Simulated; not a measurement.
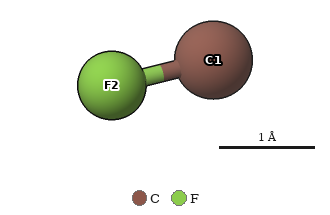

Fig. 1: The structure (ball-and-stick view, seen at an oblique angle; atoms are numbered from 1 in the order of the input). Bond lengths as drawn: C–F 1.15 Å.

Energy and gradient calculation of CF (charge +1)

The run: energy and gradient calculation of CF, charge +1, SMILES [C+]F. Method and program: FCI/ANO-RCC-VDZ, RHF, sfX2C.

The geometry comes from this level: PBE0-D4/def2-TZVP.

Input file
```yaml
crystal:
  periodic: [true, true, true]
  atoms:
    - symbol: C
      position_ang: [0.492270, -0.160830, 0.253170]
    - symbol: F
      position_ang: [-0.492270, 0.160830, -0.253170]
basis:
  gaussian:
    orbitals: ANO-RCC-VDZ.json
    nuclear_model: gaussian
    point_charges: [{charge: 0.5, position_ang: [0.8724, -2.7256, -0.4493]}]
total_charge: 1
magnetization: {spin_polarized: false, initial_magnetization: 0}
hamiltonian: {pseudopotentials: {relativity: scalar}}
correlation: {method: fci, electrons: outside_noble_gas}
scf: {omitted_lower_state_checks: [cluster_reference, increment]}
output: {forces: true}
```

Run as:
```bash
dft run molecule.yaml --threads 1 --pin off --max-ram 3480MiB --events-out events.jsonl --progress --plain --runs-dir runs
```

Output
```
Error: YAML parse error: error: line 2 column 3: crystal: missing field `lattice` (a structure is typed as `lattice` and `atoms`, a molecule's as `atoms` in Å alone, or read from a run's directory, `checkpoint`)
 --> <input>:2:3
  |
1 | crystal:
2 |   periodic: [true, true, true]
  |   ^ crystal: missing field `lattice` (a structure is typed as `lattice` and `atoms`, a molecule's as `atoms` in Å alone, or read from a run's directory, `checkpoint`)
3 |   atoms:
4 |     - symbol: C
  |
```

Outcome

- outcome: refused by the program
- hardware: 1 thread of Arm Neoverse V2, 24 GiB of memory available, shared host

Diagnosis

Some settings of this run were drawn to be unusual or wrong (periodic set to yes (from no)). The program refused the input: “YAML parse error: error: line 2 column 3: crystal: missing field `lattice` (a structure is typed as `lattice` and `atoms`, a molecule's as `atoms` in Å alone, or read from a run's directory, `checkpoint`) --> <input>:2:3 | 1 | crystal: 2 | periodic: [true, true, true] | ^ crystal: missing field `lattice` (a structure …”

The run behind this (2 atoms in its input) lasted 0.02 s of wall time on one thread of Arm Neoverse V2. The machine was shared with other jobs. The program was a development build.
